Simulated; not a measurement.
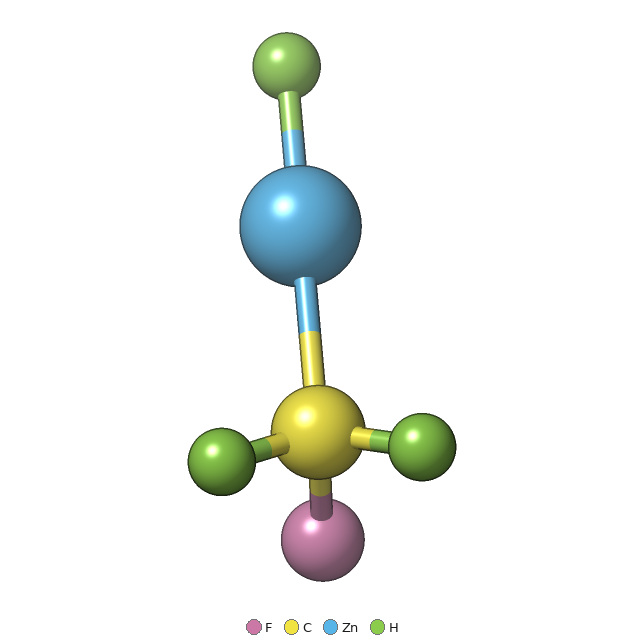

Computed geometry: PBE0-D4/def2-TZVP optimisation. No frequency run is at hand to confirm it as a minimum. Level of theory: RKS PBE0-D4/def2-TZVPP.

What is the HOMO–LUMO gap?

6.62 eV.

What is the HOMO energy (Kohn–Sham orbital)?

−7.39 eV.

Time and hardware: the PBE0-D4/def2-TZVPP run behind this (6 atoms in its input) took 2.6 s on 2 threads of Arm Neoverse V1. The host was shared, and the program was a development build.
